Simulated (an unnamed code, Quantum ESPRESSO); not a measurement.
# 2H-MoSe2, 2 layers, AA' stacking: the gap along the path at a withheld member of a series

**Set-up.** Quantum ESPRESSO 7.5, PBE, GBRV ultrasoft. Cell and atoms are relaxed without a field with a D3(BJ) correction and then held. Sawtooth field with dipole correction, 17 Å of vacuum in the starting cell, Fermi-Dirac smearing of 0.002 Ry; bands along a path at each field. The series steps the field along the normal.

```
field along the normal  gap along the path (eV)
                 0 V/Å                   1.1662
              0.05 V/Å                   1.1651
               0.1 V/Å                   1.1616
               0.2 V/Å                   1.1483
               0.4 V/Å                   1.0973
```

**Question.** What is the gap along the path at 0.3 V/Å?

By hand: The rows at 0.2 V/Å and 0.4 V/Å give a slope of (1.0973 − (1.1483))/(0.4 − (0.2)) = −0.255, so a straight line gives 1.1228 eV. A parabola through these and the row at 0.1 V/Å gives 1.1269 eV.

**The withheld run.** 1.1265 eV. The line misses by −0.0037 and the parabola by +0.0004 eV. The parabola does better.

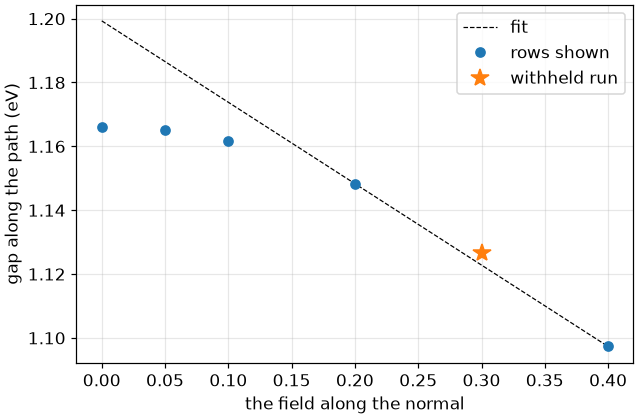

The rows shown, the fit and the withheld run.

Caveats: Ions are held; semilocal gaps are too small; in strong fields empty levels can belong to the vacuum; one stacking. Members without a usable value, or on the other side of zero field or charge, are not listed.

Wall times in the study that this comes from, which may hold more runs than are used here (PBE, MoSe2, 6 atoms), all on 4 MPI ranks of Arm Neoverse V2, shared host:

| program | run | k-mesh | cutoff | runs | wall time |
| --- | --- | --- | --- | --- | --- |
| Quantum ESPRESSO's pw.x | SCF | 12×12×1 | 40 Ry | 11 | 1.8 to 3.4 min each |
| Quantum ESPRESSO's pp.x | post-processing | – | – | 11 | 0.91 to 0.93 s each |
| Quantum ESPRESSO's pw.x | bands at fixed density | – | 40 Ry | 11 | 49 to 53 s each |

Each time is that of one step. Some steps read the files of earlier runs, which need not all be listed here.

[Logs are printed without paths, hosts, clocks, repeated set-up lines and the standing remarks that a program may print on its own settings, such as how far it seeks lower states.]
